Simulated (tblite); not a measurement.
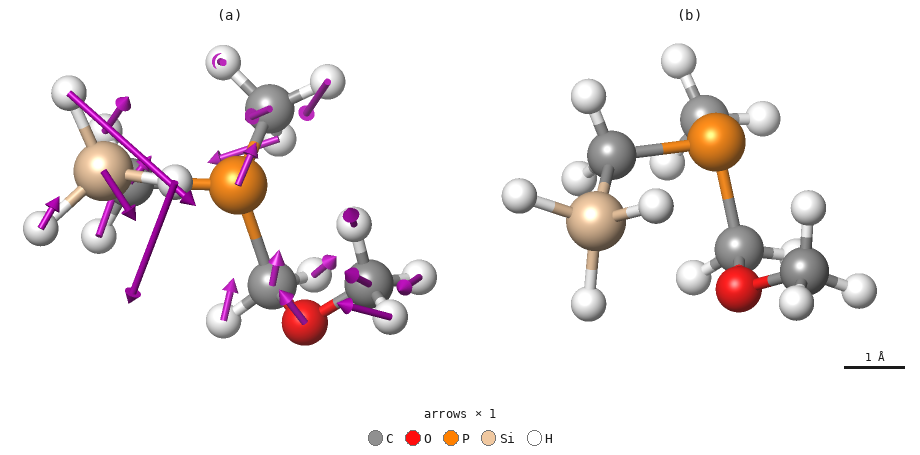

The structure of C$_{4}$H$_{13}$OPSi before (left) and after (right) a relaxation, at one scale. The purple arrows give the displacements, at their true length.

The picture is a ball-and-stick view, seen from a free direction.

All numbers below come from GFN2-xTB geometry optimisation, gas phase (tblite). 

Question: Describe what moved and what it gained.

Answer: An H atom moves most after the best rigid fit: 2.93 Å. Largest moves by element: H 2.93 Å, Si 1.03 Å, C 0.84 Å, O 0.80 Å, P 0.80 Å. Near-neighbour distances that change, for instance: C–Si 1.860 → 1.914 Å, C–H 1.127 → 1.090 Å, C–O 1.375 → 1.404 Å, H–Si 1.495 → 1.473 Å. Among the angles between lasting bonds that change: C–P–C 112.1° → 96.4°, C–P–C 110.2° → 96.4°, C–P–C 112.0° → 100.0°. Among other motions, groups turn about C–Si by about 75°, C–P by about 70°, C–P by about 45°. Over 241 geometry steps the energy falls by 1.233 eV. Cost: 3.3 s on 1 thread of Arm Neoverse N1, on a shared host.
